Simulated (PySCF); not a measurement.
## Run report: Ru⁺, atomic calculation

- system: Ru⁺, configuration 1s2 2s2 2p6 3s2 3p6 3d10 4s2 4p6 4d6 5p1, multiplicity 6.
- method: unrestricted r2SCAN, ANO-RCC-VTZP, spin-free X2C-1e, Gaussian nucleus (PySCF)

**The input**
```python
from pyscf import gto, scf, dft, mp, cc
import basis_set_exchange as bse
mol = gto.M(atom="Ru 0 0 0", charge=1, spin=5, symmetry="D2h",
            basis=gto.basis.parse(bse.get_basis("ANO-RCC-VTZP", elements=["Ru"], fmt="nwchem")),
            nucmod="G")
mf = dft.UKS(mol, xc="R2SCAN").sfx2c1e()
mf.irrep_nelec = {'Ag': (8, 6), 'B1g': (2, 2), 'B2g': (2, 1), 'B3g': (2, 1), 'B1u': (4, 3), 'B2u': (3, 3), 'B3u': (3, 3)}
mf.kernel()
```

The script is an equivalent of what the driver set up; the driver started from orbitals of its own, so the log can be shorter than this script's would be, and it computed the properties (radii, ⟨L²⟩, response) afterwards. It held the occupations shell by shell, which the script's counts by irreducible representation don't always enforce.

Hardware: 1 CPU thread, shared host.

**Output (extracts)**
```
damping factor = 0
level_shift factor = 0
DIIS = <class 'pyscf.scf.diis.CDIIS'>
diis_start_cycle = 1
diis_space = 10
diis_damp = 0
SCF conv_tol = 1e-09
SCF conv_tol_grad = None
number electrons alpha = 24  beta = 19
XC functionals = R2SCAN
    J. W. Furness, A. D. Kaplan, J. Ning, J. P. Perdew, and J. Sun.,  J. Phys. Chem. Lett. 11, 8208-8215 (2020)
    J. W. Furness, A. D. Kaplan, J. Ning, J. P. Perdew, and J. Sun.,  J. Phys. Chem. Lett. 11, 9248-9248 (2020)
    J. W. Furness, A. D. Kaplan, J. Ning, J. P. Perdew, and J. Sun.,  J. Phys. Chem. Lett. 11, 8208-8215 (2020)
    J. W. Furness, A. D. Kaplan, J. Ning, J. P. Perdew, and J. Sun.,  J. Phys. Chem. Lett. 11, 9248-9248 (2020)
cycle= 1 E= -4529.71206083193  delta_E= -0.0103  |g|= 0.0407  |ddm|= 0.12
cycle= 2 E= -4529.71224398129  delta_E= -0.000183  |g|= 0.0135  |ddm|= 0.0167
cycle= 3 E= -4529.7122614378  delta_E= -1.75e-05  |g|= 0.00464  |ddm|= 0.00572
cycle= 4 E= -4529.71226629553  delta_E= -4.86e-06  |g|= 0.00049  |ddm|= 0.00235
cycle= 5 E= -4529.71226640579  delta_E= -1.1e-07  |g|= 4.76e-05  |ddm|= 0.000608
cycle= 6 E= -4529.71226640662  delta_E= -8.29e-10  |g|= 4.37e-06  |ddm|= 4e-05
converged SCF energy = -4529.71226640662  <S^2> = 8.7521496  2S+1 = 6.0007165
```

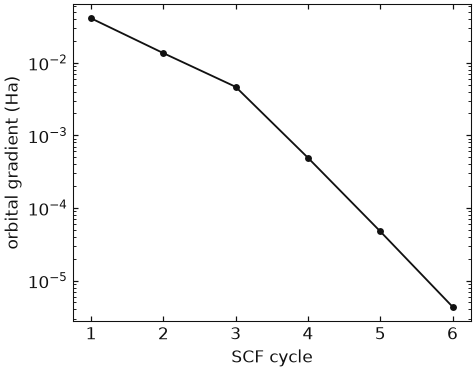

**Figure 1.** Convergence: orbital gradient against the SCF cycle. The residual falls at every step. It goes from 0.041 to 4.4×10⁻⁶ in 6 steps.

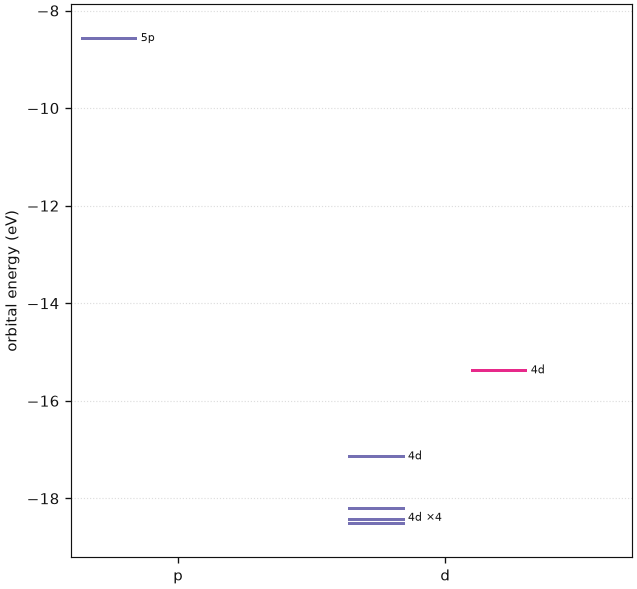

**Figure 2.** Orbital energies of the mean field, from the top down to −18.5 eV, by angular momentum, α spin at the left of each column and β at the right; ×n counts the orbitals under one label. Empty levels that the record names by l alone aren't drawn. The highest filled orbital is 5p α at −8.57 eV, the lowest empty one d β at −13.8 eV.

**Key numbers**

```tsv
quantity	value
outcome	converged
total energy	−4529.7123 hartree
⟨S²⟩	8.752
⟨L²⟩	8.04
SCF iterations	6
CPU time	3.3 s (integrals apart)
```

**Notes**

The driver held the occupations shell by shell, and empty s levels lie below the filled 5p. This is not the ground configuration of the species. ⟨L²⟩ departs from that of the intended term, so the determinant mixes terms.
